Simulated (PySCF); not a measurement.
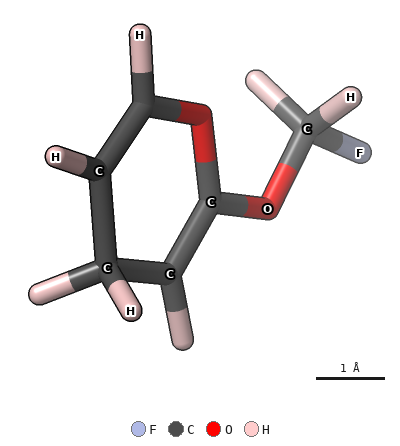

*The structure (stick view, seen at a tilt).*

Bond lengths as drawn: C–C 1.32 to 1.50 Å, C–F 1.35 Å, C–H 1.08 to 1.10 Å and C–O 1.36 to 1.39 Å.

NMR shielding calculation, with input and output: C₆H₇FO₂

- system: C₆H₇FO₂, SMILES FCOC1=CCC=CO1
- method: GIAO HCTH407/pcSseg-1 NMR shielding, non-relativistic, gas phase (PySCF 2.14.0)

The geometry comes from this level: GFN2-xTB. Figures and captions count atoms from 1; the log counts them from 0 in places.

## Log
```
coarse grid: 14120 points
cycle   1  E = -482.6839894906  dE =  1.414e+00  |g| = 9.654e-01  |ddm| = 3.785e+00
cycle   2  E = -482.3673859389  dE =  3.166e-01  |g| = 1.611e+00  |ddm| = 1.755e+00
cycle   3  E = -482.8431773441  dE = -4.758e-01  |g| = 2.330e-01  |ddm| = 1.198e+00
cycle   4  E = -482.8519690384  dE = -8.792e-03  |g| = 1.483e-01  |ddm| = 3.438e-01
cycle   5  E = -482.8571890286  dE = -5.220e-03  |g| = 3.424e-02  |ddm| = 1.458e-01
cycle   6  E = -482.8574563388  dE = -2.673e-04  |g| = 8.136e-03  |ddm| = 3.538e-02
cycle   7  E = -482.8574698436  dE = -1.350e-05  |g| = 2.748e-03  |ddm| = 8.687e-03
cycle   8  E = -482.8574713499  dE = -1.506e-06  |g| = 8.387e-04  |ddm| = 2.560e-03
final grid: 138872 points
cycle   9  E = -482.9397758779  dE = -1.264e-04  |g| = 1.418e-02  |ddm| = 5.763e-02
cycle  10  E = -482.9396607366  dE =  1.151e-04  |g| = 2.858e-02  |ddm| = 2.616e-02
cycle  11  E = -482.9398023116  dE = -1.416e-04  |g| = 5.146e-03  |ddm| = 2.185e-02
cycle  12  E = -482.9398095255  dE = -7.214e-06  |g| = 8.848e-04  |ddm| = 5.282e-03
cycle  13  E = -482.9398096653  dE = -1.398e-07  |g| = 4.140e-04  |ddm| = 8.982e-04
cycle  14  E = -482.9398097007  dE = -3.535e-08  |g| = 1.641e-04  |ddm| = 4.351e-04
cycle  15  E = -482.9398097068  dE = -6.110e-09  |g| = 2.948e-05  |ddm| = 1.458e-04
cycle  16  E = -482.9398097070  dE = -1.900e-10  |g| = 5.929e-06  |ddm| = 2.585e-05
```

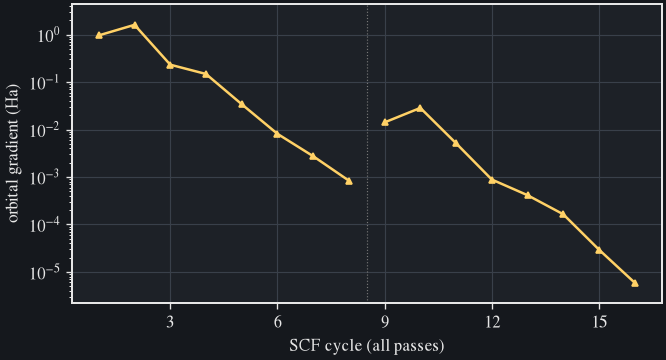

*Convergence of the self-consistent field: orbital gradient against the SCF cycle. The dotted line marks the change from a coarse to the final integration grid.*

The first 8 cycles use a coarse grid, the final grid takes over at cycle 9, and the field converges after 16 cycles in all.

```
converged SCF energy = -482.9398097070

GIAO shielding tensors (ppm)
atom      isotropic    diamagn.    paramagn.     s11        s22        s33       span
  0 F      352.651     464.908    -112.257    284.321    344.055    429.576    145.255
  1 C       78.336     240.134    -161.797     56.018     72.074    106.917     50.899
  2 O      183.907     398.238    -214.331    138.396    143.152    270.172    131.776
  3 C       28.551     254.296    -225.745    -54.293     68.048     71.898    126.191
  4 C      110.027     255.974    -145.947     50.940    124.524    154.617    103.677
  5 C      154.615     245.937     -91.322    141.763    158.070    164.012     22.249
  6 C       78.490     257.459    -178.969    -15.369     93.066    157.773    173.142
  7 C       42.860     248.357    -205.497    -45.042     77.917     95.706    140.748
  8 O      164.933     403.153    -238.219     82.138    133.496    279.166    197.028
  9 H       25.517      28.622      -3.105     20.840     27.566     28.146      7.306
 10 H       25.519      28.619      -3.099     20.847     27.561     28.151      7.304
 11 H       27.766      32.207      -4.441     24.499     28.666     30.133      5.633
 12 H       28.310      28.177       0.133     24.380     26.429     34.121      9.741
 13 H       28.311      28.176       0.135     24.381     26.430     34.121      9.741
 14 H       26.887      29.840      -2.953     25.577     27.220     27.864      2.286
 15 H       25.488      30.060      -4.571     22.862     26.295     27.308      4.447
```

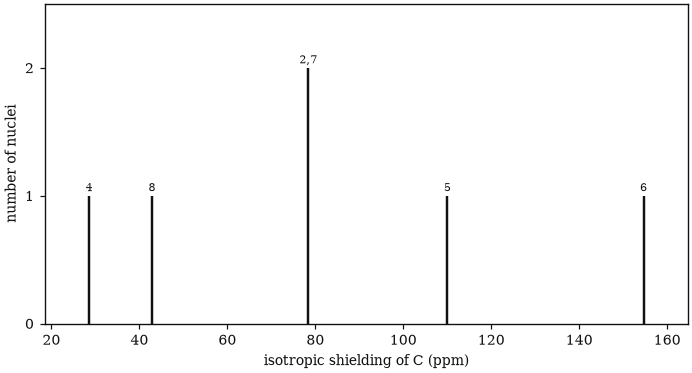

*Isotropic shieldings of the carbon nuclei in this fixed geometry, labelled by atom number; shielding grows to the right, so chemical shift grows to the left.*

The least shielded is C4 (28.6 ppm), the most shielded C6 (154.6 ppm).

The run was set up as follows.

## Input file
```
{"job": {"kind": "nmr", "xc": "HCTH407", "basis": "pcSseg-1", "pop": false}, "charge": 0, "multiplicity": 1}
F      3.955869    -0.240988    -0.249697
C      2.742020     0.314879    -0.040889
O      1.802572    -0.687490    -0.274236
C      0.491516    -0.353223    -0.120597
C     -0.474439    -1.240370    -0.322503
C     -1.928121    -0.894258    -0.159088
C     -2.056653     0.544592     0.245754
C     -1.009189     1.331638     0.414755
O      0.300232     0.951602     0.249753
H      2.714335     0.673952     0.999886
H      2.634393     1.154852    -0.744985
H     -0.206608    -2.240587    -0.612576
H     -2.469869    -1.071436    -1.097269
H     -2.391695    -1.541566     0.596640
H     -3.047956     0.937635     0.399907
H     -1.064005     2.369712     0.703734
```

The first line tells a small driver script what to run in PySCF; the rest is the geometry in Å.

Launched with:
```bash
OMP_NUM_THREADS=1 python <driver script> task.json out
```

## Results in brief

| quantity | value |
| --- | --- |
| outcome | converged |
| total energy | −482.939810 hartree |
| HOMO | −5.04 eV |
| LUMO | −0.98 eV |
| dipole moment | 2.61 D |
| isotropic shielding, F | 352.7 ppm |
| isotropic shielding, C | 28.6 to 154.6 ppm |
| isotropic shielding, O | 164.9 to 183.9 ppm |
| isotropic shielding, H | 25.5 to 28.3 ppm |
| hardware | 1 CPU thread, shared host |
| wall time | 37 s |
| peak memory | 0.73 GiB |

## Remarks

Settings chosen away from the usual ones: HCTH407/pcSseg-1.

Hardware: one thread of Arm Neoverse V1. The machine was shared with other jobs.
